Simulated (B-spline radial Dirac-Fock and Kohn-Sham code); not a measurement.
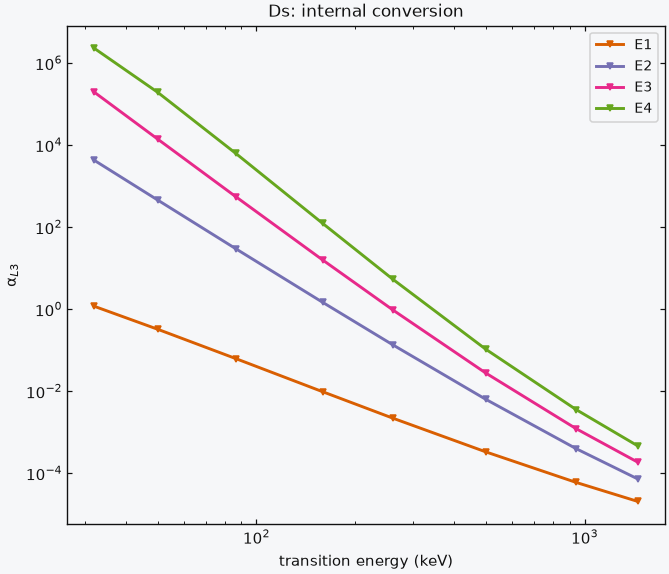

L3-subshell internal conversion coefficients against transition energy, at the marked points and joined by straight lines (also across edges). System: darmstadtium (Z = 110). Computed with a B-spline radial code: a Dirac–Hartree–Slater potential of the neutral atom, no hole, surface-current nucleus.

How do the multipoles rank at 50.0 keV?

Answer. E4 (195000), E3 (14100), E2 (462), E1 (0.327).

Above what energy does an E1 transition emit more photons than L3-subshell conversion electrons?

Answer. Between 32.1 and 50.0 keV, where α drops through 1.
